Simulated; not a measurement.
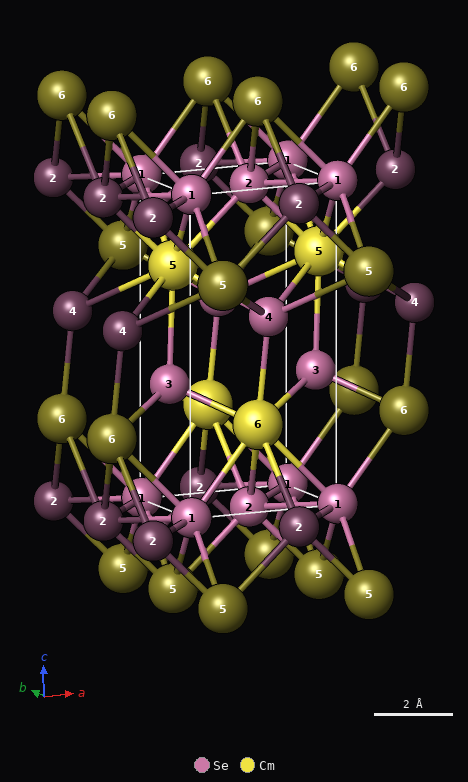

**Figure 1.** The structure as given in the input (ball-and-stick view of the cell of the calculation, set on other vectors, seen slightly off an axis; neighbours outside the cell are drawn fainter; atoms are numbered from 1 in the order of the input).

## Single-point calculation, with input and output: CmSe2 (part 1 of 2)

CmSe2 (P1, 6 atoms in the cell), computed with DFT, PBE, plane waves, PAW, spin-polarised.

The structure is a deliberately distorted cell. Figures and captions count atoms from 1; the log counts them from 0 in places.

What the program printed:
```
Engine: dft, aarch64-unknown-linux-gnu
Pseudopotentials: kind: paw
Pseudopotential: Se, paw, valence charge 16, recommended cutoff 420 eV (normal), Se.paw
Pseudopotential: Cm, paw, valence charge 18, recommended cutoff 420 eV (normal), Cm.paw
Functional definition: PBE
  parameter kappa = 0.804
  parameter beta = 0.06672455060314922
  exchange = pbe_x(kappa = kappa, mu = beta*pi^2/3)
  correlation = pbe_c(beta = beta)
Crystal: 6 atoms, lattice volume = 136.431 Å³
Basis set: ecut = 420 eV, 2681 PW (Γ), exchange–correlation on 60×54×120 points (8 copies of the dense FFT grid, shifted against one another)
Bands: 68, of which v1, the nominal top of the filled ones, is band 50 counted from 1 (49 counted from 0)
Symmetry: 1 space group operations
Space group: P1 (ITA 1), of the structure as read, at distance tolerance 5.1e-5 Å
Magnetic group: BNS 1.1 (UNI 1), of the structure as read, at distance tolerance 5.1e-5 Å
k-points: 26 of 50 (time reversal used)
Non-local potential: Se, projectors of the file, l = 0: 2, l = 1: 2, l = 2: 3, l = 3: 1
Non-local potential: Cm, projectors of the file, l = 0: 3, l = 1: 2, l = 2: 2, l = 3: 3
PAW form: soft (Blöchl's): semilocal exchange-correlation on the pseudo side does not see the compensation charge
PAW one-centre angular grid: Se, 590 points (default); XC on 64 Gauss nodes
PAW one-centre angular grid: Cm, 590 points (default); XC on 64 Gauss nodes
Initial density: superposition of atomic densities (chi_scale 0.1, normalization cell, long waves kept (reshape's long-wave potential 0.17 eV rms))
Starting moments: Σ|m| = 12.8 μB on 2 of 6 sites
Initial wavefunctions: pseudopotential atomic-orbital guess
Functional: x = pbe(κ = 0.804, μ = 0.2195149727645171), c = pbe(β = 0.06672455060314922)
SCF iter   1: F=—  HF=-54277.939055 eV  |F-HF|=—  |Δ(HF+E_count)|=         —  Δρ=5.12e-2 (↑4.95e-2 ↓5.12e-2)  dr2=3.72e1  dr2_m=4.48e-2  M=13.360 μB ∫|m|=13.935 μB  β_m=0.30  ethr=3.10e-3  ⟨swp⟩=5.7  Hψ=11386  notcnv=0  defer=10
Mixer restart at iter 1: flushing history
preconditioner: auto → Resta (q_TF=auto, 2.591 Å⁻¹)  ε∞=10.0  [insulator: Δε(μ)=0.017 eV  Ē_g=7.020 eV  σ=0.001 eV  W_gap=1.00  n_scr=38 (ndim 8)  ℏωp=21.1 eV  f_vac=0.000  D(μ)=0.00/eV (n_scr^D=0)  ε∞_Penn≈10.0]
spin=Collinear: Resta preconditioning applied to the charge; magnetization (m = ρ↑ − ρ↓) channel mixes plain (no charge-response kernel on spin).
SCF iter   2: F=—  HF=-54273.999044 eV  |F-HF|=—  |Δ(HF+E_count)|=    3.94e0  Δρ=3.18e-2 (↑2.77e-2 ↓3.18e-2)  dr2=1.31e1  dr2_m=3.95e-2  M=13.360 μB ∫|m|=13.804 μB  β_m=0.48  ethr=3.10e-3  ⟨swp⟩=2.7  Hψ=6449  notcnv=0  defer=362
SCF iter   3: F=—  HF=-54271.252800 eV  |F-HF|=—  |Δ(HF+E_count)|=    2.75e0  Δρ=9.76e-3 (↑9.67e-3 ↓9.76e-3)  dr2=9.43e-1  dr2_m=1.18e-2  M=13.470 μB ∫|m|=13.731 μB  β_m=0.60  ethr=3.10e-3  ⟨swp⟩=3.0  Hψ=6309  notcnv=0  defer=361
SCF iter   4: F=—  HF=-54270.942543 eV  |F-HF|=—  |Δ(HF+E_count)|=   3.10e-1  Δρ=5.59e-3 (↑3.62e-3 ↓5.59e-3)  dr2=9.92e-2  dr2_m=2.57e-3  M=13.440 μB ∫|m|=13.818 μB  β_m=0.80  ethr=9.43e-4  ⟨swp⟩=3.0  Hψ=5899  notcnv=0  defer=347
SCF iter   5: F=—  HF=-54271.080569 eV  |F-HF|=—  |Δ(HF+E_count)|=         —  Δρ=3.80e-3 (↑1.60e-3 ↓3.80e-3)  dr2=3.18e-2  dr2_m=4.16e-3  M=13.600 μB ∫|m|=13.920 μB  β_m=0.80  ethr=9.92e-5  ⟨swp⟩=2.2  Hψ=5830  notcnv=0  defer=347
Mixer restart at iter 5: flushing history
SCF iter   6: F=—  HF=-54271.114822 eV  |F-HF|=—  |Δ(HF+E_count)|=   3.43e-2  Δρ=2.81e-3 (↑2.09e-3 ↓2.81e-3)  dr2=1.00e-2  dr2_m=6.44e-3  M=13.760 μB ∫|m|=13.951 μB  β_m=0.90  ethr=3.18e-5  ⟨swp⟩=2.8  Hψ=7128  notcnv=0  defer=347
SCF iter   7: F=—  HF=-54271.123346 eV  |F-HF|=—  |Δ(HF+E_count)|=   8.52e-3  Δρ=1.17e-3 (↑4.46e-4 ↓1.17e-3)  dr2=3.82e-3  dr2_m=4.33e-4  M=13.760 μB ∫|m|=13.971 μB  β_m=0.95  ethr=1.00e-5  ⟨swp⟩=2.4  Hψ=6732  notcnv=0  defer=347
SCF iter   8: F=—  HF=-54271.124717 eV  |F-HF|=—  |Δ(HF+E_count)|=   1.37e-3  Δρ=4.52e-4 (↑3.91e-4 ↓4.52e-4)  dr2=5.06e-4  dr2_m=1.59e-4  M=13.760 μB ∫|m|=13.994 μB  β_m=0.98  ethr=3.82e-6  ⟨swp⟩=3.0  Hψ=7376  notcnv=0  defer=347
SCF iter   9: F=—  HF=-54271.125180 eV  |F-HF|=—  |Δ(HF+E_count)|=   4.62e-4  Δρ=1.43e-4 (↑1.43e-4 ↓7.32e-5)  dr2=6.09e-5  dr2_m=4.37e-6  M=13.760 μB ∫|m|=13.991 μB  β_m=0.94  ethr=5.06e-7  ⟨swp⟩=2.5  Hψ=6945  notcnv=0  defer=346
SCF iter  10: F=—  HF=-54271.125194 eV  |F-HF|=—  |Δ(HF+E_count)|=   1.42e-5  Δρ=4.50e-5 (↑4.50e-5 ↓4.13e-5)  dr2=4.53e-6  dr2_m=1.52e-6  M=13.760 μB ∫|m|=13.990 μB  β_m=0.90  ethr=6.09e-8  ⟨swp⟩=2.9  Hψ=7166  notcnv=0  defer=346
SCF iter  11: F=—  HF=-54292.895287 eV  |F-HF|=—  |Δ(HF+E_count)|=         —  Δρ=3.82e-1 (↑3.82e-1 ↓3.70e-1)  dr2=1.92e-1  dr2_m=1.76e2  M=-0.000 μB ∫|m|=13.548 μB  β_m=1.00  ethr=4.53e-9  ⟨swp⟩=2.0  Hψ=6726  notcnv=0  defer=346
Mixer restart at iter 11: flushing history
SCF iter  12: F=—  HF=-54271.302791 eV  |F-HF|=—  |Δ(HF+E_count)|=    2.16e1  Δρ=2.77e-2 (↑8.64e-3 ↓2.77e-2)  dr2=4.83e-1  dr2_m=4.03e-1  M=-0.080 μB ∫|m|=13.783 μB  β_m=0.90  ethr=5.00e-5  ⟨swp⟩=4.5  Hψ=11539  notcnv=0  defer=346
SCF iter  13: F=—  HF=-54271.182292 eV  |F-HF|=—  |Δ(HF+E_count)|=   1.20e-1  Δρ=6.71e-3 (↑2.61e-3 ↓6.71e-3)  dr2=1.02e-1  dr2_m=7.81e-3  M=-0.080 μB ∫|m|=13.786 μB  β_m=0.80  ethr=5.00e-5  ⟨swp⟩=4.4  Hψ=8942  notcnv=0  defer=449
SCF iter  14: F=—  HF=-54271.101952 eV  |F-HF|=—  |Δ(HF+E_count)|=   8.03e-2  Δρ=6.68e-4 (↑5.93e-4 ↓6.68e-4)  dr2=4.21e-4  dr2_m=4.39e-4  M=-0.080 μB ∫|m|=13.812 μB  β_m=0.83  ethr=5.00e-5  ⟨swp⟩=3.0  Hψ=6965  notcnv=0  defer=440
SCF iter  15: F=—  HF=-54271.106038 eV  |F-HF|=—  |Δ(HF+E_count)|=         —  Δρ=7.05e-4 (↑7.05e-4 ↓3.38e-4)  dr2=8.83e-4  dr2_m=2.36e-4  M=-0.080 μB ∫|m|=13.832 μB  β_m=1.00  ethr=4.21e-7  ⟨swp⟩=3.0  Hψ=6804  notcnv=0  defer=440
Mixer restart at iter 15: flushing history
SCF iter  16: F=—  HF=-54271.101090 eV  |F-HF|=—  |Δ(HF+E_count)|=         —  Δρ=2.92e-4 (↑2.92e-4 ↓2.05e-4)  dr2=1.28e-4  dr2_m=6.48e-5  M=-0.080 μB ∫|m|=13.842 μB  β_m=1.00  ethr=5.00e-5  ⟨swp⟩=1.7  Hψ=3799  notcnv=0  defer=440
Mixer restart at iter 16: flushing history
SCF iter  17: F=—  HF=-54271.103444 eV  |F-HF|=—  |Δ(HF+E_count)|=         —  Δρ=3.33e-4 (↑2.57e-4 ↓3.33e-4)  dr2=9.36e-5  dr2_m=8.35e-5  M=-0.080 μB ∫|m|=13.835 μB  ethr=5.00e-5  ⟨swp⟩=1.5  Hψ=3729  notcnv=0  defer=440
Mixer restart at iter 17: flushing history
SCF iter  18: F=—  HF=-54271.125195 eV  |F-HF|=—  |Δ(HF+E_count)|=         —  Δρ=2.36e-5 (↑2.36e-5 ↓1.57e-5)  dr2=2.29e-6  dr2_m=4.43e-8  M=13.760 μB ∫|m|=13.990 μB  β_m=0.83  ethr=4.53e-9  ⟨swp⟩=3.2  Hψ=9404  notcnv=0  defer=346
SCF iter  19: F=—  HF=-54271.125196 eV  |F-HF|=—  |Δ(HF+E_count)|=   8.49e-7  Δρ=1.24e-5 (↑1.24e-5 ↓6.51e-6)  dr2=5.87e-7  dr2_m=6.30e-8  M=13.760 μB ∫|m|=13.990 μB  β_m=0.76  ethr=2.29e-9  ⟨swp⟩=2.0  Hψ=6858  notcnv=0  defer=357
SCF iter  20: F=—  HF=-54271.125196 eV  |F-HF|=—  |Δ(HF+E_count)|=   7.46e-8  Δρ=3.78e-6 (↑3.56e-6 ↓3.78e-6)  dr2=2.36e-7  dr2_m=2.82e-9  M=13.760 μB ∫|m|=13.990 μB  β_m=0.88  ethr=5.87e-10  ⟨swp⟩=2.0  Hψ=5366  notcnv=0  defer=354
SCF iter  21: F=-54271.125196 eV  HF=-54271.125196 eV  |F-HF|=6.77e-9  |Δ(HF+E_count)|=   7.06e-9  Δρ=1.96e-6 (↑1.96e-6 ↓1.57e-6)  dr2=2.29e-8  dr2_m=2.09e-10  M=13.760 μB ∫|m|=13.990 μB  ethr=1.00e-10  ⟨swp⟩=11.6  Hψ=23079  notcnv=0
SCF 1 converged in 21 iterations: F = -54271.125196 eV  dr2 = 2.29e-8
  greatest PAW one-centre occupation: 1.000 electrons in one spin orbital (limit 2), on the Se atom at site 1 (counted from 0), in its partial waves of l = 2
SCF converged after 21 iterations
Magnetization: 13.7600 μB (56.8800 up, 43.1200 down)
Absolute magnetization: 13.9848 μB (∫|ρ↑−ρ↓|, with the PAW one-centre terms)
Spin contamination: 0.1580 ħ² per cell (⟨S²⟩ above its minimum at these occupations)
Per-site moments (μB) at R_I (Å): [(-0.014851727599629595, 1.0533418187760932), (-0.011127960960199848, 1.0482925013307174), (-0.020404449068930578, 1.0484137467891992), (-0.029658656458117535, 1.1792195912782062), (6.356347481601117, 1.0482925013307174), (6.37845659771967, 1.0484137467891992)]
Free energy (F): -54271.125196 eV
Harris-Foulkes:  -54271.125196 eV  (|F-HF|=6.77e-9)
Internal energy: -54271.125196 eV  (E = F + TS)
E sigma→0 (E₀):  -54271.125196 eV
Fermi energy:    13.331061 eV
--- Per-component energies (eV) ---
  E_band       = -1212.469121
  E_kinetic    = 1206.812083
  E_local      = -12330.908811  (includes V_loc(G=0)·N_el)
  E_nonlocal   = -819.877851
  E_hartree    = 5799.199543
  E_xc         = -777.821162
  E_vxc        = -789.137785  (∫ρ·V_xc dr)
  E_paw        = -35456.220106  (= ΣΔE_a)
  E_vpaw       = -77.757712  (= ΣTr[D̂ρ^β])
  E_aug_tail   = -0.002380  (compensation charges beyond the density's cutoff)
  E_ewald      = -11892.306512
  E_smearing   = -0.000000  (= −TS)
  E_closure    = -0.000000  (closes the sum)
  Σ components = -54271.125196   (vs F -54271.125196, Δ=0.00e0)
--- Forces (eV/Å), atoms counted from 1 ---
  atom   1  Se    -0.13652556    -1.35195922    -0.16877849
  atom   2  Se     0.34200219     3.20326416    -2.50311499
  atom   3  Se    -2.91288671     0.55036603    -0.08695071
  atom   4  Se     1.13831374     0.24520647    -1.83330466
  atom   5  Cm    -0.81909631    -1.80025002     3.92089974
  atom   6  Cm     2.38820369    -0.84662483     0.67124920
  max |Σ_I F_I| component: 1.10e-5 eV/Å
--- Stress (GPa, compression-positive) ---
       10.164786      -2.879515       1.423620
       -2.879515      16.041763      -6.465273
        1.423620      -6.465273      11.546899
  P = ⅓ Tr σ = 12.5845 GPa (125.845 kbar)
--- Band table (eV; the first three rows and the last of 52) ---
  k-point 0 ↑: bands = ["-37.9897", "-37.9701", "-35.0435", "-35.0376", "-34.9816", "-34.9714", "-34.9488", "-34.9074", "-34.8946", "-34.8835", "-34.8537", "-34.8316", "-33.6409", "-33.6359", "-33.6262", "-33.6130", "-33.6042", "-33.4762", "-33.4750", "-33.4642", "-33.4525", "-33.4483", "-8.4670", "-8.2103", "-8.0587", "-8.0088", "-7.9965", "-7.9717", "-1.9342", "0.4604", "1.5204", "1.8073", "7.6340", "7.8726", "8.4640", "9.4212", "9.9084", "10.0028", "10.1271", "10.5388", "10.6429", "10.6953", "10.7970", "10.8492", "10.8737", "10.8956", "10.9029", "10.9613", "10.9982", "11.0282", "11.1511", "11.5501", "11.8549", "12.3465", "12.5635", "12.8662", "13.4298", "13.9306", "15.1167", "15.5414", "16.0777", "16.4228", "16.6684", "17.1851", "17.6175", "18.1887", "18.8132", "19.2458"]
  k-point 1 ↑: bands = ["-37.9897", "-37.9701", "-35.0435", "-35.0376", "-34.9816", "-34.9714", "-34.9488", "-34.9074", "-34.8946", "-34.8835", "-34.8537", "-34.8316", "-33.6409", "-33.6359", "-33.6262", "-33.6130", "-33.6042", "-33.4762", "-33.4750", "-33.4642", "-33.4525", "-33.4483", "-8.4265", "-8.2547", "-8.0611", "-8.0092", "-7.9978", "-7.9696", "-1.8498", "0.2696", "1.6647", "1.7327", "7.6585", "8.1446", "8.4597", "9.6352", "9.7966", "9.9708", "10.0583", "10.4305", "10.6296", "10.6654", "10.7470", "10.8312", "10.8688", "10.8810", "10.9060", "10.9755", "11.0304", "11.0810", "11.2581", "11.3561", "11.6141", "11.9095", "12.8535", "13.0723", "13.5232", "14.1410", "14.9912", "15.6649", "15.8492", "16.2358", "16.8312", "17.3743", "17.5924", "17.9970", "18.6376", "18.8791"]
  k-point 2 ↑: bands = ["-37.9877", "-37.9681", "-35.0417", "-35.0370", "-34.9819", "-34.9737", "-34.9487", "-34.9071", "-34.8944", "-34.8829", "-34.8537", "-34.8318", "-33.6411", "-33.6357", "-33.6262", "-33.6122", "-33.6041", "-33.4762", "-33.4750", "-33.4642", "-33.4525", "-33.4483", "-8.4391", "-8.3050", "-8.1658", "-8.1063", "-7.9892", "-7.9646", "-1.4711", "0.7276", "1.0378", "1.6416", "7.6800", "7.8852", "9.1378", "9.5009", "9.8591", "10.0121", "10.2629", "10.3760", "10.6072", "10.6628", "10.7349", "10.7926", "10.8566", "10.8834", "10.9295", "10.9551", "11.0233", "11.1333", "11.2359", "11.3724", "11.5927", "11.7128", "11.9489", "12.4073", "13.1300", "13.7870", "15.1216", "15.7203", "16.0985", "16.5640", "16.9276", "17.6419", "17.9550", "18.4302", "18.8606", "19.6609"]
  k-point 25 ↓: bands = ["-35.0421", "-35.0356", "-34.9832", "-34.9806", "-34.9498", "-34.9216", "-34.8966", "-34.8855", "-34.8568", "-34.8357", "-34.2954", "-34.2846", "-33.6451", "-33.6391", "-33.6298", "-33.6089", "-33.6071", "-33.4817", "-33.4803", "-33.4686", "-33.4570", "-33.4532", "-5.9953", "-5.9107", "-5.6116", "-5.6011", "-5.5293", "-5.4549", "-0.1859", "0.1665", "1.3027", "1.5047", "6.5513", "6.7765", "9.1934", "9.3030", "10.0383", "10.0900", "11.0834", "11.3268", "12.1743", "12.3589", "14.0796", "14.3519", "14.4710", "14.5175", "14.5531", "14.5960", "14.6572", "14.7068", "14.7277", "14.7887", "14.8175", "14.8412", "14.8563", "14.8910", "15.8443", "16.0513", "16.9113", "17.0286", "18.4602", "18.9096", "18.9897", "19.2798", "20.1008", "20.1304", "20.5647", "20.8665"]
```

Run time: the run behind this (6 atoms in its input) took 2.7 min of wall time on one thread of Arm Neoverse V2. The command was `dft run input.yaml --threads 1 --pin off --max-ram 2560MiB --backend cpu --events-out ev --progress --plain --runs-dir out`. The host was shared, and the program was a development build.
